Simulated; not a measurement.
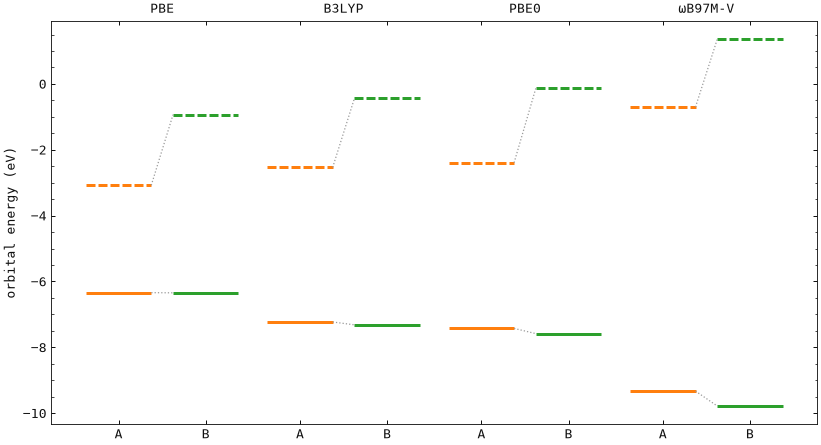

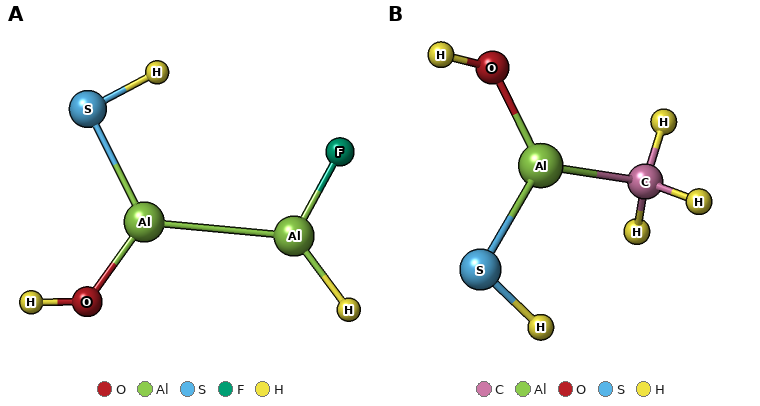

One change: A, Al₂H₃SOF (SMILES [OH][Al]([SH])[AlH][F]), becomes B, CH₅AlOS (SMILES [CH3][Al]([OH])[SH]). AlHF (bound through Al) on Al is replaced by CH₃. HOMO (solid) and LUMO (dashed) computed in def2-TZVPP at PBE0-D4/def2-TZVP geometries, both minima by their frequencies, gas phase. Empty levels above zero depend strongly on the basis.

**What does the change do to HOMO and LUMO?**

PBE: the HOMO hardly moves, the LUMO rises by 2.14 eV, and the separation goes from 3.26 to 5.41 eV. B3LYP: the HOMO falls by 0.09 eV, the LUMO rises by 2.10 eV, and the separation goes from 4.69 to 6.88 eV. PBE0: the HOMO falls by 0.16 eV, the LUMO rises by 2.26 eV, and the separation goes from 5.03 to 7.45 eV. ωB97M-V: the HOMO falls by 0.45 eV, the LUMO rises by 2.06 eV, and the separation goes from 8.63 to 11.14 eV.

**Do the functionals agree on the effect?**

They agree on the direction for both levels; the HOMO shift lies between −0.45 and −0.01 eV and the LUMO shift between 2.06 and 2.26 eV, while the separations themselves differ by up to 5.7 eV between functionals.

Caveats: one conformer of each flexible molecule.
